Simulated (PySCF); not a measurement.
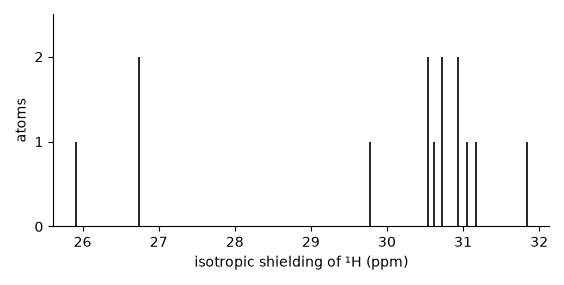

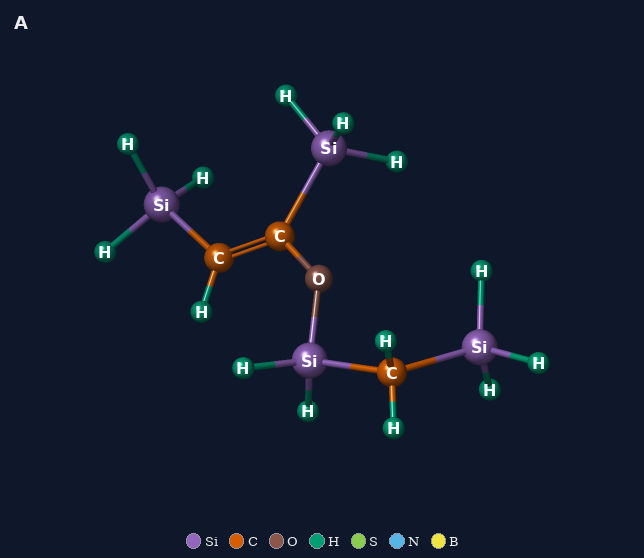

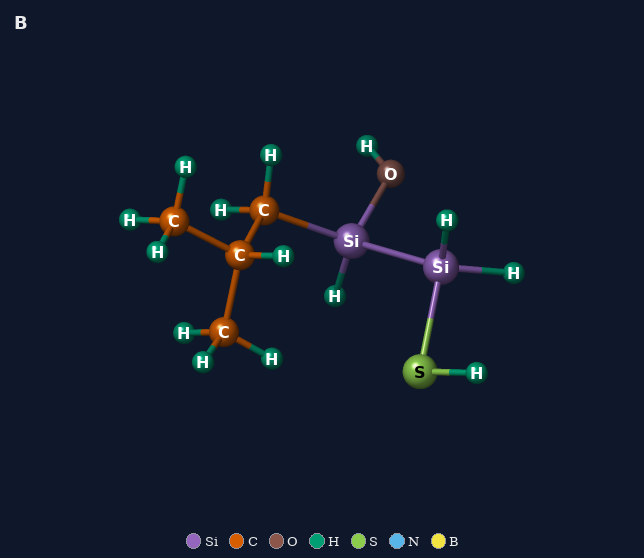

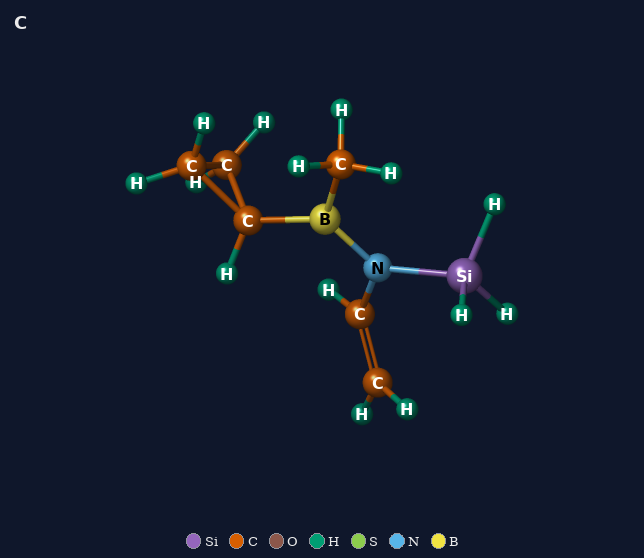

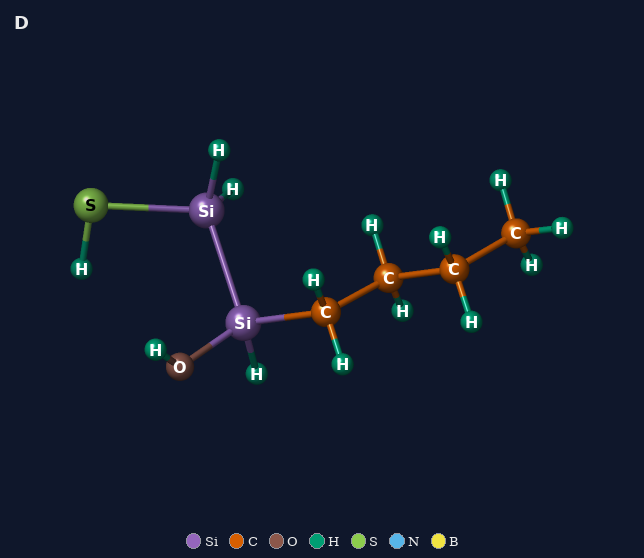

The sticks are computed shieldings of one of the molecules, for one fixed geometry (GFN2-xTB) with near-equal lines merged to their mean. Low shielding means a high chemical shift. Method: GIAO PBE0/pcSseg-1 NMR shielding, non-relativistic, gas phase (PySCF 2.14.0).

Match the spectrum to a structure.

B, `CC(C)C[Si@@H](O)[SiH2]S`. Its 14 H atoms give lines at 25.91, 26.74 (2 atoms), 29.77, 30.54 (2 atoms), 30.62, 30.72 (2 atoms), 30.93 (2 atoms), 31.05, 31.17, 31.84 ppm.

The geometry is semi-empirical. Around B, Si such bond lengths and angles can be off by a tenth of an ångström or more and by several degrees, and values that hang on the shape move with them.

Time and hardware: 4 timed runs behind this (PBE0/pcSseg-1 NMR shielding; inputs of 22 to 23 atoms) took 92 s to 1.9 min of wall time each, on one thread of Arm Neoverse N1. The hosts were shared with other jobs, which can slow a run.
